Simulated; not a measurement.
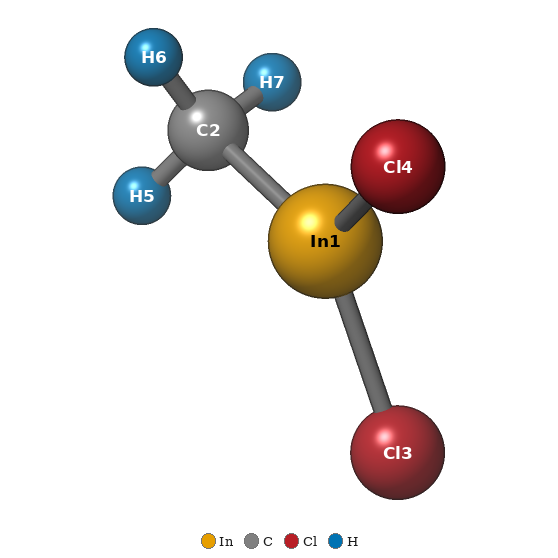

The atoms are numbered. The geometry was computed by an optimisation with PBE0-D4/def2-TZVP.

> How are the neighbours of atom 2 arranged?

C2 has 4 neighbours (In1 at 2.13, H5 at 1.09, H6 at 1.09, H7 at 1.09 Å); the arrangement is tetrahedral.

> How are the neighbours of atom 1 arranged?

In1 has 3 neighbours (C2 at 2.13, Cl3 at 2.32, Cl4 at 2.32 Å); the arrangement is trigonal planar.

The PBE0-D4/def2-TZVP relaxation behind this (7 atoms in its input) needed 9.5 s of wall time on 8 threads of Arm Neoverse V1. The host was shared, and the program was a development build.
